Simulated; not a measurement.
# A bilayer of two BAsF₂ sheets of the chair type: two sheets slid over each other, part 4 of 4

A grid of calculations on a bilayer of two BAsF₂ sheets of the chair type (8 atoms in the cell), to see where the energy is lowest and how it rises around there.

DFT PBE+D3(BJ), scalar-relativistic, plane waves, PAW. The steps go on from the part before.

## (12) Changed: ecutwfc 58.8 Ry, mp_grid.shift [0.5, 0.5, 0.0], occupations.method methfessel_paxton, occupations.width 0.15

File input.yaml:

```yaml
crystal:
  lattice:
    - [3.4926200869, 0.0, 0.0]
    - [-1.7463100434, 3.024697721, 0.0]
    - [0.0, 0.0, 25.0305569536]
  atoms:
    - { symbol: B, position: [0.3333333333, 0.6666666667, 0.2750263034] }
    - { symbol: As, position: [0.6666666667, 0.3333333333, 0.2496794455] }
    - { symbol: F, position: [0.3333333333, 0.6666666667, 0.3302075336] }
    - { symbol: F, position: [0.6666666667, 0.3333333333, 0.1797802585] }
    - { symbol: B, position: [0.0, 1.1666666667, 0.5241329649] }
    - { symbol: As, position: [0.3333333333, 0.8333333333, 0.4987861069] }
    - { symbol: F, position: [0.0, 1.1666666667, 0.5793141951] }
    - { symbol: F, position: [0.3333333333, 0.8333333333, 0.42888692] }
basis:
  ecutwfc: "58.8 Ry"
kpoints:
  mp_grid: { grid: [9, 9, 1], shift: [0.5, 0.5, 0.0] }
hamiltonian:
  xc: pbe
  dispersion: d3bj
scf:
  occupations: { method: methfessel_paxton, width: 0.15 }
output:
  forces: true
  eigenvalues: true
efield:
  axis: 3
  dipole_correction: true
  ramp_width: 0.04
```

The run is started by

```console
dft run input.yaml --threads 1 --pin off --max-ram 3072MiB --backend cpu --events-out ev --progress --plain --runs-dir out
```

Standard output (excerpt; [...] marks lines left out):

```text
Warning: RAYON_NUM_THREADS=1 ignored (pool sized by the plan → 1); use --threads N
[...]
Pseudopotentials: kind: paw
Pseudopotential: B, paw, valence charge 3, recommended cutoff 420 eV (normal), B.paw
Pseudopotential: As, paw, valence charge 15, recommended cutoff 420 eV (normal), As.paw
Pseudopotential: F, paw, valence charge 7, recommended cutoff 420 eV (normal), F.paw
Functional definition: PBE
[...]
Crystal: 8 atoms, lattice volume = 264.426 Å³
[...]
  atom   1  B     -0.00288579    -0.00049421     0.00235814
  atom   2  As     0.00392020    -0.00185848     0.01259122
  atom   3  F      0.02168564    -0.03684947    -0.17634300
  atom   4  F     -0.00006987    -0.00021034     0.00454101
  atom   5  B     -0.00352635     0.00109041     0.00416035
  atom   6  As     0.00066716     0.00357180    -0.00173473
  atom   7  F     -0.00000165     0.00073142    -0.00763094
  atom   8  F     -0.01979124     0.03402217     0.16213182
[...]
--- Band table (eV; the first three rows and the last of 41) ---
[...]
```

It took 3.4 min on 1 thread of Arm Neoverse N1, shared host; peak memory 1.2 GiB.

| run | ending | energy change | gap (eV) | force (eV/Å) | cycles | time |
| --- | --- | --- | --- | --- | --- | --- |
| step 11 | converged | 0 | 0.49 | 0.18 | 9 | 93 s |
| variant | converged | -4.7 meV/atom (σ→0) | 0.74 | 0.18 | 9 | 3.4 min |

Changing the cutoff, k-point mesh and smearing moves the energy by -4.7 meV/atom (σ→0 values), and the gap on the mesh goes from 0.49 to 0.74 eV. More than one kind of setting changed, and this run alone doesn't tell their shares apart. A gap read on a mesh depends on which points the mesh holds, and a coarse mesh shifts the density too. Cost: 3.4 min against 93 s.

## (13) The run at (0/6, 3/6) of the map's two axes

File input.yaml:

```yaml
crystal:
  lattice:
    - [3.4926200869, 0.0, 0.0]
    - [-1.7463100434, 3.024697721, 0.0]
    - [0.0, 0.0, 25.0305569536]
  atoms:
    - { symbol: B, position: [0.3333333333, 0.6666666667, 0.2750263034] }
    - { symbol: As, position: [0.6666666667, 0.3333333333, 0.2496794455] }
    - { symbol: F, position: [0.3333333333, 0.6666666667, 0.3302075336] }
    - { symbol: F, position: [0.6666666667, 0.3333333333, 0.1797802585] }
    - { symbol: B, position: [0.0, 1.5, 0.5241329649] }
    - { symbol: As, position: [0.3333333333, 1.1666666667, 0.4987861069] }
    - { symbol: F, position: [0.0, 1.5, 0.5793141951] }
    - { symbol: F, position: [0.3333333333, 1.1666666667, 0.42888692] }
basis:
  ecutwfc: 420
kpoints:
  mp_grid: { grid: [9, 9, 1] }
hamiltonian:
  xc: pbe
  dispersion: d3bj
scf:
  occupations: { method: gaussian, width: 0.05 }
output:
  forces: true
  eigenvalues: true
efield:
  axis: 3
  dipole_correction: true
  ramp_width: 0.04
```

The run is started by

```console
dft run input.yaml --threads 1 --pin off --max-ram 3072MiB --backend cpu --events-out ev --progress --plain --runs-dir out
```

Standard output (excerpt; [...] marks lines left out):

```text
[...]
SCF converged after 9 iterations
Free energy (F): -13258.344510 eV
[...]
E sigma→0 (E₀):  -13258.344510 eV
Fermi energy:    -1.176679 eV
Dipole field:    D = 0.043578 V/Å  (p = 0.063681 e·Å, saw-weighted, corrected)
Work function:   Φ+ = 5.7752 eV   Φ− = 6.8660 eV
Levels:          The Fermi level and band energies are counted from a zero that moves with the ramp; work functions are not
[...]
  atom   2  As    -0.00011916    -0.00006880     0.02019573
  atom   3  F     -0.00024450    -0.00014116    -0.01727990
  atom   4  F      0.00011359     0.00006558     0.00066027
  atom   5  B     -0.00001414    -0.00000816    -0.00463456
  atom   6  As     0.00018310     0.00010572    -0.02166139
  atom   7  F     -0.00001695    -0.00000979    -0.00155355
  atom   8  F      0.00018266     0.00010546     0.01353936
[...]
--- Band table (eV; the first three rows and the last of 25) ---
[...]
```

Run time: 55 s. Hardware: 1 thread of Arm Neoverse N1, shared host; peak memory 0.52 GiB.

This gives gap on the mesh 0.45 eV (a mesh can miss band crossings, so it may be none); dipole along +c 0.064 e·Å per cell.

## (14) Grid point (1/6, 2/6) of the map's two axes

Changes to input.yaml since step 13:

```diff
@@ -10,6 +10,6 @@
     - { symbol: F, position: [0.6666666667, 0.3333333333, 0.1797802585] }
-    - { symbol: B, position: [0.0, 1.5, 0.5241329649] }
-    - { symbol: As, position: [0.3333333333, 1.1666666667, 0.4987861069] }
-    - { symbol: F, position: [0.0, 1.5, 0.5793141951] }
-    - { symbol: F, position: [0.3333333333, 1.1666666667, 0.42888692] }
+    - { symbol: B, position: [0.1666666667, 1.3333333333, 0.5241329649] }
+    - { symbol: As, position: [0.5, 1.0, 0.4987861069] }
+    - { symbol: F, position: [0.1666666667, 1.3333333333, 0.5793141951] }
+    - { symbol: F, position: [0.5, 1.0, 0.42888692] }
 basis:
```

The run is started by

```console
dft run input.yaml --threads 1 --pin off --max-ram 3072MiB --backend cpu --events-out ev --progress --plain --runs-dir out
```

Standard output (excerpt; [...] marks lines left out):

```text
[...]
SCF converged after 9 iterations
Free energy (F): -13258.327910 eV
[...]
E sigma→0 (E₀):  -13258.327910 eV
Fermi energy:    -1.175055 eV
Dipole field:    D = 0.042810 V/Å  (p = 0.062559 e·Å, saw-weighted, corrected)
Work function:   Φ+ = 5.7859 eV   Φ− = 6.8574 eV
Levels:          The Fermi level and band energies are counted from a zero that moves with the ramp; work functions are not
[...]
  atom   2  As     0.00000000     0.00075497     0.01798218
  atom   3  F     -0.00000000    -0.03916872    -0.08747951
  atom   4  F     -0.00000000    -0.00046952     0.00069398
  atom   5  B     -0.00000000    -0.00179762    -0.00252548
  atom   6  As     0.00000000     0.00722007    -0.01052095
  atom   7  F      0.00000000     0.00139324    -0.00211803
  atom   8  F      0.00000000     0.03634779     0.07853499
[...]
--- Band table (eV; the first three rows and the last of 25) ---
[...]
```

It took 56 s on 1 thread of Arm Neoverse N1, shared host; peak memory 0.52 GiB.

This gives gap on the mesh 0.47 eV (a mesh can miss band crossings, so it may be none); dipole along +c 0.063 e·Å per cell.

## (15) The run at (1/6, 4/6) of the map's two axes

Changes to input.yaml since step 14:

```diff
@@ -10,6 +10,6 @@
     - { symbol: F, position: [0.6666666667, 0.3333333333, 0.1797802585] }
-    - { symbol: B, position: [0.1666666667, 1.3333333333, 0.5241329649] }
-    - { symbol: As, position: [0.5, 1.0, 0.4987861069] }
-    - { symbol: F, position: [0.1666666667, 1.3333333333, 0.5793141951] }
-    - { symbol: F, position: [0.5, 1.0, 0.42888692] }
+    - { symbol: B, position: [0.1666666667, 1.6666666667, 0.5241329649] }
+    - { symbol: As, position: [0.5, 1.3333333333, 0.4987861069] }
+    - { symbol: F, position: [0.1666666667, 1.6666666667, 0.5793141951] }
+    - { symbol: F, position: [0.5, 1.3333333333, 0.42888692] }
 basis:
```

The run is started by

```console
dft run input.yaml --threads 1 --pin off --max-ram 3072MiB --backend cpu --events-out ev --progress --plain --runs-dir out
```

Standard output (excerpt; [...] marks lines left out):

```text
Warning: RAYON_NUM_THREADS=1 ignored (pool sized by the plan → 1); use --threads N
[...]
[... 5 set-up lines as earlier in the session ...]
[...]
Crystal: 8 atoms, lattice volume = 264.426 Å³
[...]
  atom   1  B     -0.00176724     0.00103897     0.01054806
  atom   2  As     0.00022586    -0.00020569     0.02049783
  atom   3  F     -0.01211716     0.00819189    -0.01997337
  atom   4  F     -0.00013124     0.00014584     0.00069147
  atom   5  B     -0.00070093     0.00043543    -0.00483367
  atom   6  As     0.00280177    -0.00166183    -0.02177452
  atom   7  F      0.00052989    -0.00034694    -0.00156802
  atom   8  F      0.01116170    -0.00759941     0.01647025
[...]
--- Band table (eV; the first three rows and the last of 41) ---
[...]
```

Run time: 87 s. Hardware: 1 thread of Arm Neoverse N1, shared host; peak memory 0.6 GiB.

This gives gap on the mesh 0.45 eV (a mesh can miss band crossings, so it may be none); dipole along +c 0.064 e·Å per cell.

## (16) Grid point (3/6, 2/6) of the map's two axes

Changes to input.yaml since step 15:

```diff
@@ -10,6 +10,6 @@
     - { symbol: F, position: [0.6666666667, 0.3333333333, 0.1797802585] }
-    - { symbol: B, position: [0.1666666667, 1.6666666667, 0.5241329649] }
-    - { symbol: As, position: [0.5, 1.3333333333, 0.4987861069] }
-    - { symbol: F, position: [0.1666666667, 1.6666666667, 0.5793141951] }
-    - { symbol: F, position: [0.5, 1.3333333333, 0.42888692] }
+    - { symbol: B, position: [0.5, 1.3333333333, 0.5241329649] }
+    - { symbol: As, position: [0.8333333333, 1.0, 0.4987861069] }
+    - { symbol: F, position: [0.5, 1.3333333333, 0.5793141951] }
+    - { symbol: F, position: [0.8333333333, 1.0, 0.42888692] }
 basis:
```

The run is started by

```console
dft run input.yaml --threads 1 --pin off --max-ram 3072MiB --backend cpu --events-out ev --progress --plain --runs-dir out
```

Standard output (excerpt; [...] marks lines left out):

```text
Warning: RAYON_NUM_THREADS=1 ignored (pool sized by the plan → 1); use --threads N
[...]
[... 5 set-up lines as earlier in the session ...]
[...]
Crystal: 8 atoms, lattice volume = 264.426 Å³
[...]
  atom   1  B     -0.00159871    -0.00104228     0.01072625
  atom   2  As     0.00036184     0.00014033     0.01988395
  atom   3  F     -0.01173107    -0.00824933    -0.02023430
  atom   4  F     -0.00030778    -0.00011830     0.00064597
  atom   5  B     -0.00068703    -0.00044234    -0.00436975
  atom   6  As     0.00254390     0.00172393    -0.02083304
  atom   7  F      0.00057077     0.00035237    -0.00158888
  atom   8  F      0.01085063     0.00763759     0.01583066
[...]
--- Band table (eV; the first three rows and the last of 41) ---
[...]
```

It took 87 s on 1 thread of Arm Neoverse N1, shared host; peak memory 0.6 GiB.

From the log: gap on the mesh 0.46 eV (a mesh can miss band crossings, so it may be none); dipole along +c 0.063 e·Å per cell.

## (17) The map

10 points were computed, 26 more follow by symmetry. Energies in meV/Å², from the lowest computed point:

```csv
"slide of the upper layer along the second cell vector, from F8 above F3 ↓, slide of the upper layer along the first cell vector, from F8 above F3 →",0/6,1/6,2/6,3/6,4/6,5/6
5/6,3.81,1.92,0.39,0.39,1.92,3.81
4/6,1.35,0.39,0.00,0.39,1.35,1.93
3/6,0.34,0.39,0.39,0.34,0.42,0.42
2/6,1.35,1.92,1.35,0.42,0.05,0.42
1/6,3.81,3.81,1.93,0.42,0.42,1.93
0/6,5.28,3.81,1.35,0.34,1.35,3.81
```

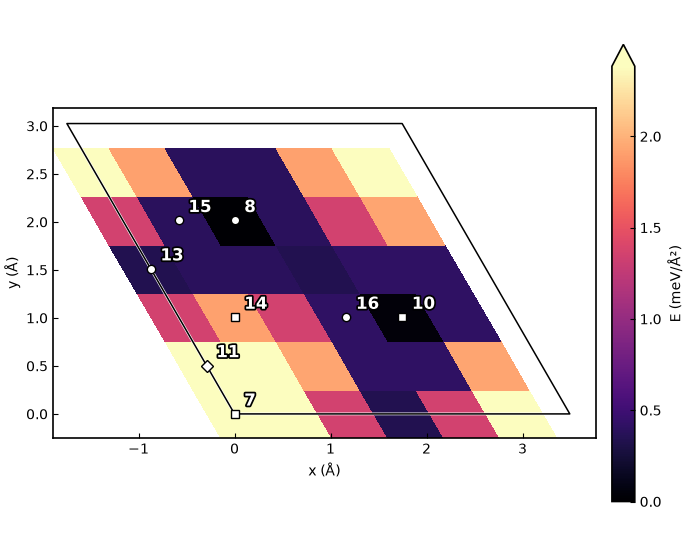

The map; numbers mark the steps of this session that print a point's run. Drawn: one coloured cell a grid point, the outline of one cell of the plane, one colour for all values above the top of the scale.

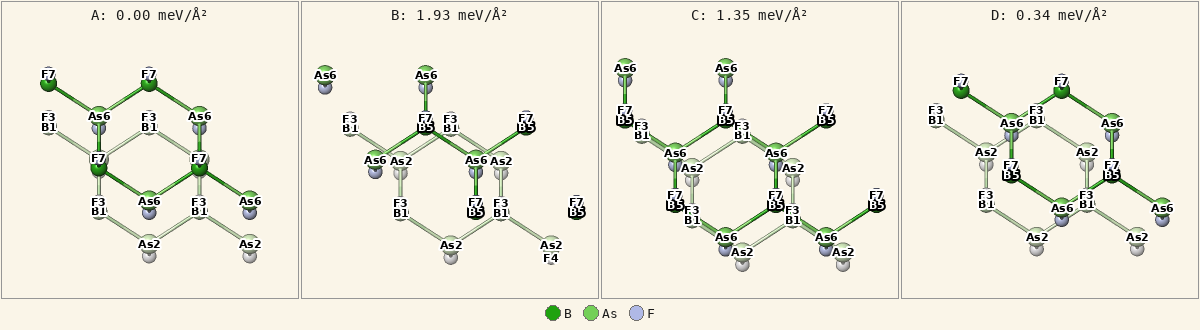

Structures on the grid, at one scale: A at (2/6, 4/6) of the map's two axes; B at (5/6, 1/6) of the map's two axes; C at (0/6, 2/6) of the map's two axes; D at (3/6, 3/6) of the map's two axes.

On the same grid, band gap on the k-mesh (eV):

```csv
"slide of the upper layer along the second cell vector, from F8 above F3 ↓, slide of the upper layer along the first cell vector, from F8 above F3 →",0/6,1/6,2/6,3/6,4/6,5/6
5/6,0.490,0.470,0.450,0.450,0.470,0.490
4/6,0.465,0.450,0.444,0.450,0.465,0.473
3/6,0.452,0.450,0.450,0.452,0.455,0.455
2/6,0.465,0.470,0.465,0.455,0.451,0.455
1/6,0.490,0.490,0.473,0.455,0.455,0.473
0/6,0.502,0.490,0.465,0.452,0.465,0.490
```

On the same grid, binding energy against the separate layers (meV/Å²):

| slide of the upper layer along the second cell vector, from F8 above F3 ↓, slide of the upper layer along the first cell vector, from F8 above F3 → | 0/6 | 1/6 | 2/6 | 3/6 | 4/6 | 5/6 |
| --- | --- | --- | --- | --- | --- | --- |
| 5/6 | −3.42 | −5.31 | −6.84 | −6.84 | −5.31 | −3.42 |
| 4/6 | −5.88 | −6.84 | −7.23 | −6.84 | −5.88 | −5.30 |
| 3/6 | −6.89 | −6.84 | −6.84 | −6.89 | −6.81 | −6.81 |
| 2/6 | −5.88 | −5.31 | −5.88 | −6.81 | −7.18 | −6.81 |
| 1/6 | −3.42 | −3.42 | −5.30 | −6.81 | −6.81 | −5.30 |
| 0/6 | −1.95 | −3.42 | −5.88 | −6.89 | −5.88 | −3.42 |

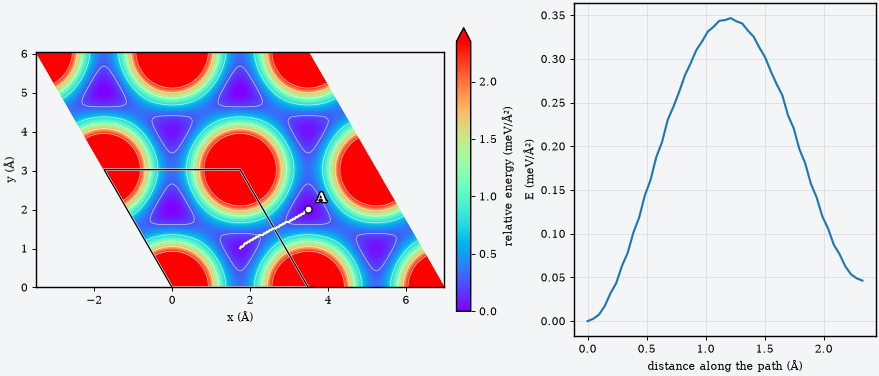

The easiest path on the interpolated surface, from A. The picture shows a smooth colour map, a line along the lowest path, the outline of one cell of the 2 × 2 shown, one colour for all values above the top of the scale, the energy along the path at the right.

## (18) What came out

What follows sums up all 4 parts.

```
                                                                                                                                        quantity                                                                                                              value
                                                                                                                                    lowest point                                                                                   (2/6, 4/6) of the map's two axes
                                                                                                                          highest computed point                                                     (0/6, 0/6) of the map's two axes, 5.28 meV/Å² above the lowest
                                                                                                       lowest point against the two layers apart                                                                                                          -0.076 eV
                                                                                                                     band gap on the k-mesh (eV)  0.444 at (2/6, 4/6) of the map's two axes to 0.502 at (0/6, 0/6) of the map's two axes; 0.444 at the lowest point
                                                                                             binding energy against the separate layers (meV/Å²)  −7.23 at (2/6, 4/6) of the map's two axes to −1.95 at (0/6, 0/6) of the map's two axes; −7.23 at the lowest point
                                                                                                                             time for all points                                                                                    10 min on 1 thread, shared host
                                                                       step 9, run with xc_grid 1, scf.algorithm density_mixing (against step 8)                                                                                                       0.0 meV/atom
step 12, run with ecutwfc 58.8 Ry, mp_grid.shift [0.5, 0.5, 0.0], occupations.method methfessel_paxton, occupations.width 0.15 (against step 11)                                                       -4.7 meV/atom; the gap on the mesh goes from 0.49 to 0.74 eV
```

**Reading.** The lowest computed point is at (2/6, 4/6) of the map's two axes. There is a further well near (4/6, 2/6) of the map's two axes (0.046 meV/Å² above the lowest at that grid point). The highest computed point, (0/6, 0/6) of the map's two axes, lies 5.28 meV/Å² above the lowest. On the interpolated surface the easiest way out of the lowest well to the well at (4/6, 2/6) of the map's two axes passes a barrier of about 0.35 meV/Å².

These are semilocal Kohn-Sham gaps, which aren't the measured quantity. Such gaps usually fall short of the measured ones.
